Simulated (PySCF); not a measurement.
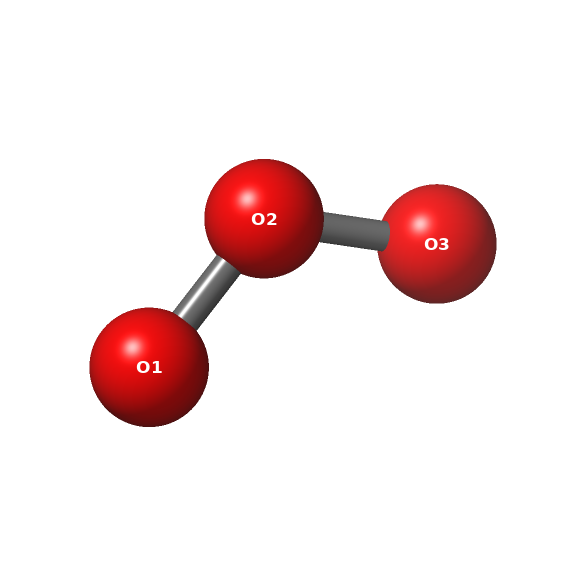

Computed geometry: PBE0-D3(BJ)/def2-SVP optimisation. No frequency run is at hand to confirm it as a minimum.

Which atoms are bonded, and how long are the bonds?

```csv
bond,length (Å),order
O1–O2,1.234,delocalised
O2–O3,1.234,delocalised
```

Run time: the PBE0-D3(BJ)/def2-SVP geometry optimisation behind this (3 atoms in its input) took 2.9 s of wall time on one thread (processor not recorded).
